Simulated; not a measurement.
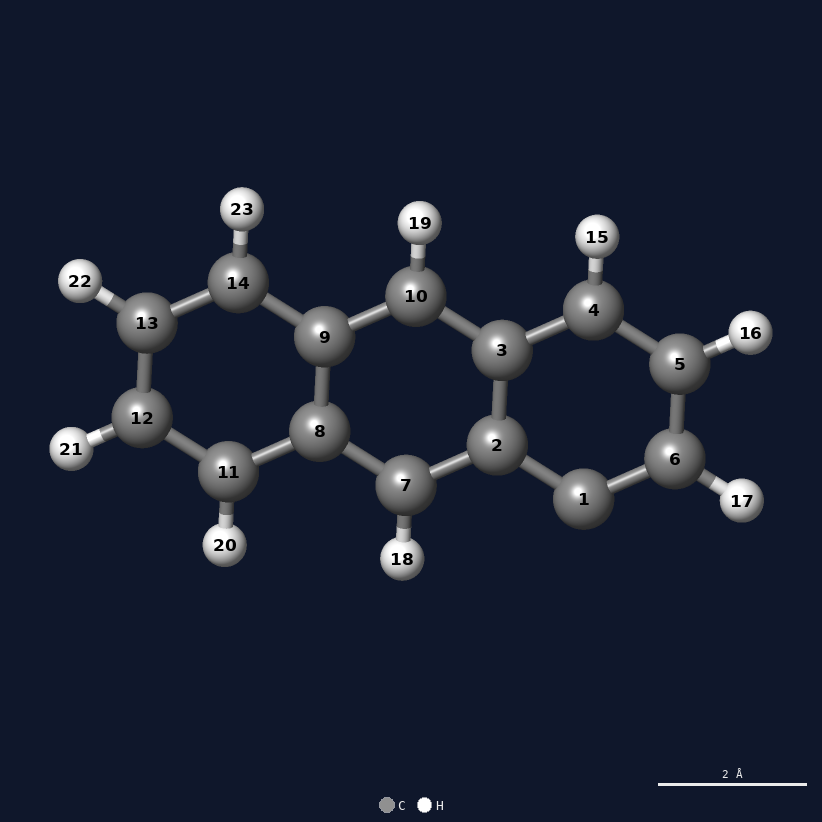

Source: calculation with the program.

State: neutral, doublet. Geometry: a fixed input geometry, not necessarily a minimum.

### What is the geometry at C11?

C11 has 3 neighbours (C8 at 1.40, C12 at 1.40, H20 at 1.08 Å); the arrangement is trigonal planar.

### Describe the coordination of atom 7.

C7 has 3 neighbours (C2 at 1.40, C8 at 1.40, H18 at 1.08 Å); the arrangement is trigonal planar.

### What is the geometry at C6?

C6 has 3 neighbours (C1 at 1.40, C5 at 1.40, H17 at 1.08 Å); the arrangement is trigonal planar.

### How are the neighbours of atom 4 arranged?

C4 has 3 neighbours (C3 at 1.40, C5 at 1.40, H15 at 1.08 Å); the arrangement is trigonal planar.

### What is the dihedral angle C2–C3–C10–C9?

0° in size, that is syn (eclipsed).
